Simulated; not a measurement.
# 8 CH4 in a periodic box: molecular dynamics, part 3 of 3

Purpose: to see how the packed molecules move, order and perhaps react. The start is relaxed first. Runs: 300 steps of 0.5 fs under a Langevin thermostat at 250 K; 400 steps of 0.5 fs under a Langevin thermostat at 250 K. The molecules were packed at random to 0.47 g/cm³.

DFT LDA, plane waves, PAW, scalar-relativistic, no spin polarisation. The steps go on from the part before.

## Step 8: Run 2

400 steps of 0.5 fs under a Langevin thermostat at 250 K, starting from the last frame of an earlier run, with new velocities. H is given a mass of 2.014 u.

input.yaml

```yaml
crystal:
  lattice:
    - [7.683475, 0.0, 0.0]
    - [0.0, 7.683475, 0.0]
    - [0.0, 0.0, 7.683475]
  atoms:
    - { symbol: C, position: [0.93845346, 0.27035295, 0.1530819] }
    - { symbol: H, position: [1.04455075, 0.1618076, 0.1496722] }
    - { symbol: H, position: [0.83250724, 0.20810657, 0.23416858] }
    - { symbol: H, position: [0.8806646, 0.29486233, 0.02342786] }
    - { symbol: H, position: [0.9986594, 0.3823489, 0.20739822] }
    - { symbol: C, position: [0.63755198, 0.81692766, 0.15012029] }
    - { symbol: H, position: [0.76348784, 0.8847828, 0.18780593] }
    - { symbol: H, position: [0.56342459, 0.80339568, 0.26642425] }
    - { symbol: H, position: [0.67733228, 0.68791382, 0.10502241] }
    - { symbol: H, position: [0.57257996, 0.88896853, 0.04714322] }
    - { symbol: C, position: [0.03241105, 0.66944763, 0.37616524] }
    - { symbol: H, position: [0.15134013, 0.59584302, 0.37477279] }
    - { symbol: H, position: [-0.0335634, 0.65602937, 0.50124972] }
    - { symbol: H, position: [-0.04649312, 0.61254582, 0.26651832] }
    - { symbol: H, position: [0.06156967, 0.8049976, 0.35642403] }
    - { symbol: C, position: [0.16101545, 0.95311462, 0.89384424] }
    - { symbol: H, position: [0.2741958, 1.03699279, 0.90471193] }
    - { symbol: H, position: [0.1404811, 0.87487292, 1.01715357] }
    - { symbol: H, position: [0.16424594, 0.84979214, 0.7779729] }
    - { symbol: H, position: [0.05211386, 1.03900324, 0.86312026] }
    - { symbol: C, position: [0.70187744, 0.44660936, 0.62908802] }
    - { symbol: H, position: [0.71407301, 0.58509623, 0.68028793] }
    - { symbol: H, position: [0.57936184, 0.38940558, 0.67054174] }
    - { symbol: H, position: [0.81030802, 0.37285534, 0.67513311] }
    - { symbol: H, position: [0.71662979, 0.43755172, 0.48461061] }
    - { symbol: C, position: [0.63919707, 1.02502537, 0.6625171] }
    - { symbol: H, position: [0.62227633, 1.07975162, 0.7943285] }
    - { symbol: H, position: [0.5508556, 0.91982433, 0.6290463] }
    - { symbol: H, position: [0.77586347, 0.97375204, 0.65769409] }
    - { symbol: H, position: [0.6264965, 1.1215535, 0.56459086] }
    - { symbol: C, position: [0.46307643, 0.34258531, 0.22825531] }
    - { symbol: H, position: [0.4569268, 0.23560378, 0.32228208] }
    - { symbol: H, position: [0.3793519, 0.30806185, 0.1175641] }
    - { symbol: H, position: [0.59500264, 0.34731949, 0.17673006] }
    - { symbol: H, position: [0.43410805, 0.46606148, 0.29754128] }
    - { symbol: C, position: [0.19577805, 0.20714199, 0.51361996] }
    - { symbol: H, position: [0.33193115, 0.18351317, 0.55430184] }
    - { symbol: H, position: [0.17981235, 0.19506789, 0.37599261] }
    - { symbol: H, position: [0.1436696, 0.33172312, 0.57194898] }
    - { symbol: H, position: [0.11312438, 0.11169001, 0.58488446] }
basis:
  ecutwfc: 420.0
kpoints:
  mp_grid: { grid: [1, 1, 1] }
hamiltonian:
  xc: lda
scf:
  occupations: { method: fermi_dirac, width: 0.05 }
  lower_state_search: "off"
md:
  timestep: 0.5
  n_steps: 400
  ensemble: nvt_langevin
  temperature: 250.0
  initial_velocities: maxwell_boltzmann
  seed: 567254
  friction: 0.01
  masses: [{ species: H, mass: 2.014 }]
```

Run with:

```sh
$ dft run input.yaml --threads 1 --pin off --max-ram 3072MiB --backend cpu --events-out ev --progress --plain --runs-dir out
```

Log, cut to the lines that bear on the results:

```text
Warning: md: disabling space-group detection — thermal motion breaks the input geometry's symmetry, so no spatial operation reduces the k-mesh or symmetrises the density; time reversal is kept, so that k and −k are solved as one point where they differ and the mesh holds both, and exact [...]
Warning: RAYON_NUM_THREADS=1 ignored (pool sized by the plan → 1); use --threads N
[...]
Pseudopotentials: kind: paw
Pseudopotential: C, paw, valence charge 4, recommended cutoff 420 eV (normal), C.paw
Pseudopotential: H, paw, valence charge 1, recommended cutoff 420 eV (normal), H.paw
[...]
Symmetry: 1 space group operations
k-points: 1
[...]
SCF iter   1: F=—  HF=-2449.553116 eV  |F-HF|=—  |Δ(HF+E_count)|=         —  Δρ=8.37e-3  dr2=1.90e-1  ethr=1.77e-3  ⟨swp⟩=6.0  Hψ=349  notcnv=0  defer=20
[...]
md step     0: t =     0.00 fs  T =   243.8 K  F+E_penalty+E_count = -2449.49752677 eV  E_kin = 1.260285 eV  (8 SCF iters)
[...]
md step     1: t =     0.50 fs  T =   246.4 K  F+E_penalty+E_count = -2449.49132922 eV  E_kin = 1.273912 eV  (7 SCF iters)
[...]
md step     2: t =     1.00 fs  T =   234.9 K  F+E_penalty+E_count = -2449.47973491 eV  E_kin = 1.214569 eV  (7 SCF iters)
[... from here on, the SCF cycles and remarks between the steps are left out ...]
```

## Step 9: The log goes on: dynamics from the last frame of the run before

The log, continued, cut to the lines that bear on the results:

```text
md step     3: t =     1.50 fs  T =   235.7 K  F+E_penalty+E_count = -2449.46337622 eV  E_kin = 1.218876 eV  (7 SCF iters)
[...]
md step    19: t =     9.50 fs  T =   265.2 K  F+E_penalty+E_count = -2449.53944710 eV  E_kin = 1.371205 eV  (4 SCF iters)
[...]
md step    35: t =    17.50 fs  T =   222.6 K  F+E_penalty+E_count = -2449.35224797 eV  E_kin = 1.150686 eV  (4 SCF iters)
[...]
  atom   3  H     -0.10149175     0.69407279     1.68439285
  atom   4  H     -0.46012748     0.08415279     0.36710884
  atom   5  H      0.87503958    -0.31535592    -0.32172669
  atom   6  C     -1.14489843     0.57453193    -0.56394172
  atom   7  H      0.22334538    -0.08753841     0.66489662
  atom   8  H      0.55398614    -0.83431611     0.17013843
[...]
--- MD trajectory: 400 steps, t = 0.0 → 200.0 fs ---
  final state: T = 249.4 K   F+E_penalty+E_count = -2449.48792849 eV   E_kin = 1.289648 eV
```

It took 7.1 min on 1 thread of Arm Neoverse V1, shared host; peak memory 0.4 GiB.

## Step 10: Frames and traces

The trajectory, every 29 steps (energies from step 0); msd is the mean square displacement from the start, the centre of mass held:

```
time (fs)  T (K)  potential energy change (meV/atom)  msd H (Å²)  msd C (Å²)
      0.0    244                                 0.0       0.000       0.000
     14.5    251                                 1.7       0.033       0.005
     29.0    272                                -0.3       0.097       0.018
     43.5    240                                 2.0       0.192       0.039
     58.0    238                                 1.4       0.285       0.070
     72.5    203                                 0.5       0.386       0.092
     87.0    203                                 0.6       0.496       0.130
    101.5    200                                 1.0       0.615       0.154
    116.0    179                                -1.8       0.704       0.193
    130.5    205                                -5.4       0.820       0.226
    145.0    242                                -7.4       0.952       0.261
    159.5    244                                -6.9       1.084       0.319
    174.0    261                                -3.6       1.230       0.365
    188.5    270                                -0.2       1.393       0.438
    200.0    249                                 0.2       1.578       0.478
```

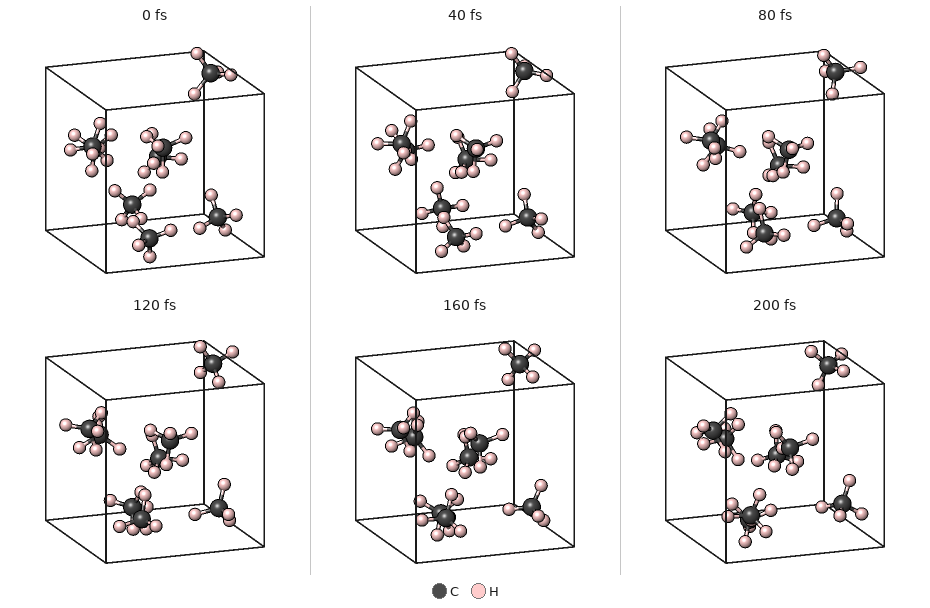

Six frames of the run, seen slightly off an axis. Each atom of the cell is drawn once. Atoms are followed across the cell's faces. Sticks are the contacts of the first frame, kept unless stretched by 40 %.

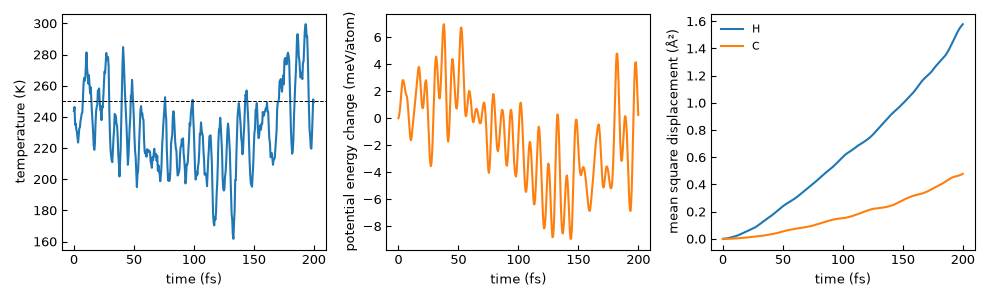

Traces against time; each panel has its own scale. The dashed line is the set temperature.

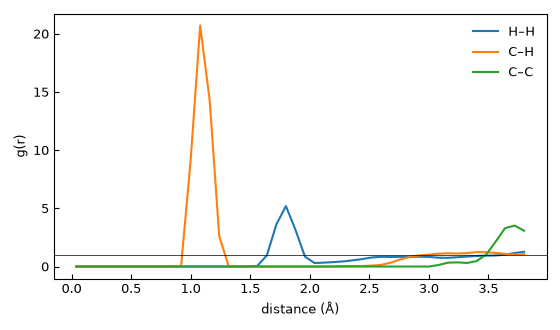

Pair distribution functions over the second half of the run, in bins of 0.08 Å, lightly smoothed, out to 3.8 Å.

First peaks of g(r) (not always the tallest), and, where a minimum follows, the mean number of second-named atoms round a first-named one up to the next minimum:

```
pair  peak (Å)  height  minimum (Å)  neighbours
 H–H      1.80     5.2         2.04         3.1
 C–H      1.08    20.7         1.32         4.0
```

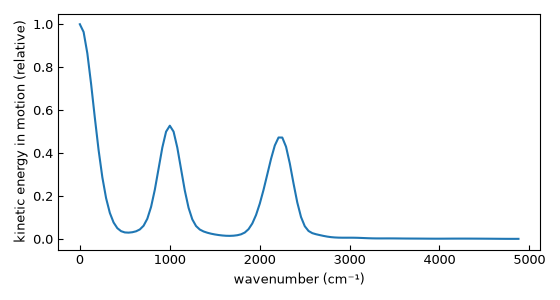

Power spectrum of the mass-weighted velocities; a run of 200 fs resolves no finer than about 330 cm⁻¹.

## Step 11: Frames from the trajectory

Positions (Å) and forces (eV/Å):

```xyz
40
Lattice="7.683 0.000 0.000 0.000 7.683 0.000 0.000 0.000 7.683" Properties=species:S:1:pos:R:3:forces:R:3 pbc="T T T" time_fs=100.0 T=231 dE=-0.0599
C     7.060    1.858    1.528    0.647    0.289   -1.368
H     7.045    0.817    1.202    0.377   -0.167   -0.441
H     6.716    1.800    2.530   -0.145    0.503    1.368
H     6.349    2.408    0.913   -0.453    0.067   -0.077
H     8.036    2.386    1.360   -0.503   -0.713    0.540
C     5.008    6.219    1.109    0.958    0.347   -1.150
H     6.141    6.415    1.136   -1.401   -0.606   -0.155
H     4.625    6.427    2.092   -0.337    0.341    0.698
H     4.701    5.172    0.867    0.567    0.509   -0.062
H     4.572    6.928    0.348    0.195   -0.542    0.616
C     0.478    5.122    2.460    1.882   -0.893   -0.767
H     1.372    4.465    2.176   -0.750    0.821    0.445
H     0.265    4.957    3.494   -0.534   -0.532    0.884
H    -0.304    4.807    1.777   -0.519    0.245    0.021
H     0.765    6.171    2.413   -0.014    0.324   -0.529
C     0.924    7.669    6.751    0.010   -2.072   -0.308
H     0.945    8.687    7.087    0.244    0.752    0.267
H     1.104    6.954    7.605   -0.129    0.650   -0.429
H     1.728    7.452    5.976   -1.065    0.328    0.712
H    -0.120    7.452    6.382    0.915    0.111    0.019
C     5.596    3.662    4.759   -0.763    1.964   -0.415
H     5.322    4.781    4.919    0.456   -1.611   -0.114
H     4.806    3.044    5.226    0.254    0.011   -0.275
H     6.571    3.480    5.206    0.224   -0.123    0.155
H     5.665    3.541    3.650   -0.117   -0.213    0.591
C     4.624    7.863    5.315   -0.152    0.697    1.137
H     4.277    8.583    6.109   -0.251   -0.253   -0.904
H     4.188    6.901    5.553   -0.100   -0.528    0.110
H     5.693    7.856    5.496    0.564   -0.317   -0.307
H     4.385    8.122    4.284   -0.062    0.390   -0.024
C     3.427    2.739    1.222   -0.213   -0.856    0.140
H     3.966    2.791    2.198    0.005   -0.008   -0.621
H     2.632    1.946    1.344    0.425    0.862   -0.162
H     4.074    2.407    0.374   -0.060    0.244    0.557
H     3.015    3.734    0.988   -0.177   -0.227    0.036
C     1.569    1.671    4.130   -0.690    0.879    2.114
H     2.323    1.210    4.763    0.130   -0.171    0.280
H     1.326    0.996    3.348   -0.611   -0.605   -0.914
H     2.013    2.574    3.774    0.387    0.863   -0.756
H     0.695    2.009    4.790    0.808   -0.761   -0.913
40
Lattice="7.683 0.000 0.000 0.000 7.683 0.000 0.000 0.000 7.683" Properties=species:S:1:pos:R:3:forces:R:3 pbc="T T T" time_fs=200.0 T=249 dE=0.0096
C     6.686    1.374    1.723   -0.497    0.138   -1.456
H     6.622    0.295    1.756    0.486   -0.343   -0.170
H     6.803    1.758    2.691   -0.102    0.694    1.684
H     5.787    1.744    1.217   -0.460    0.084    0.367
H     7.468    1.810    1.118    0.875   -0.315   -0.322
C     4.999    6.459    1.313   -1.145    0.575   -0.564
H     5.948    5.982    1.055    0.223   -0.087    0.665
H     4.806    6.880    2.318    0.554   -0.834    0.170
H     4.161    5.781    1.013    0.368    0.457    0.118
H     4.979    7.406    0.741   -0.299   -0.434   -0.484
C     0.631    4.947    2.618    0.780   -0.340    1.844
H     1.574    4.464    2.405    0.650   -0.153   -0.272
H     0.554    4.923    3.745   -0.074    0.326   -0.847
H    -0.122    4.295    2.240   -0.989   -0.356   -0.617
H     0.636    5.948    2.221   -0.262    0.607   -0.228
C     0.956    7.322    6.693   -0.973    0.924    0.077
H     0.294    8.213    6.962    0.651   -1.135   -0.011
H     0.923    6.504    7.416   -0.345   -0.006    0.263
H     1.982    7.662    6.661    0.545    0.248   -0.221
H     0.628    6.957    5.712    0.122   -0.044   -0.096
C     5.519    3.720    4.372    0.921    0.370    0.162
H     5.645    4.768    4.698    0.439   -0.209    0.326
H     4.475    3.745    4.071   -0.254   -0.620   -0.614
H     5.668    2.990    5.199   -0.089    0.476   -0.263
H     6.300    3.536    3.578   -1.110    0.057    0.459
C     4.634    8.011    5.280   -0.530    0.593   -0.038
H     4.547    8.904    5.965   -0.271   -0.823   -0.395
H     3.629    7.604    4.962    0.821    0.167    0.811
H     5.327    7.283    5.752   -0.396    0.103   -0.356
H     5.031    8.438    4.349    0.432   -0.138   -0.055
C     3.152    2.641    0.463    0.361   -0.374   -1.079
H     3.559    3.537    0.923    0.599    0.197    0.095
H     2.980    1.873    1.229   -0.355    0.053   -0.212
H     3.780    2.207   -0.363    0.121    0.399    0.852
H     2.291    2.987   -0.113   -0.713   -0.236    0.345
C     1.857    1.969    4.005    1.068    0.767   -0.167
H     2.518    2.350    4.813   -0.288   -0.358   -0.046
H     1.968    0.885    3.903   -0.287   -0.055    0.177
H     2.273    2.436    3.088   -0.382   -0.156    0.147
H     0.841    2.332    4.179   -0.195   -0.220   -0.051
```

Reading of run 2. Against a set 250 K the second half averages 232 K with a spread of 29 K (in equilibrium 40 atoms would scatter by about 32 K, over a far longer run). Over the second half H atoms stand 1.0 Å (root mean square) from where they began, and the farthest move is 2.5 Å.

## Step 12: Summary of results

This closing draws on all 3 parts.

| quantity | value |
| --- | --- |
| relaxation of the start | 2 moves, 0.497 eV lower |
| run 1: length | 300 steps of 0.5 fs |
| run 1: temperature, first and last step | 244 and 214 K |
| run 1: temperature, second half | mean 226 K, from 162 to 291 K |
| run 1: potential energy, second half | +17 meV/atom from this run's first step |
| run 1: mean square displacement, second half | H 0.793, C 0.214 Å² |
| run 2: length | 400 steps of 0.5 fs |
| run 2: temperature, first and last step | 244 and 249 K |
| run 2: temperature, second half | mean 232 K, from 162 to 299 K |
| run 2: potential energy, second half | -3 meV/atom from this run's first step |
| run 2: mean square displacement, second half | H 1.0, C 0.295 Å² |

In words: Mean temperatures of the second halves: 226 K, 232 K. In the last run: over the second half H atoms stand 1.0 Å (root mean square) from where they began, and the farthest move is 2.5 Å. 200 fs on 40 atoms is far too short and small for converged averages. The nuclei move classically, without zero-point motion, which matters most for hydrogen.
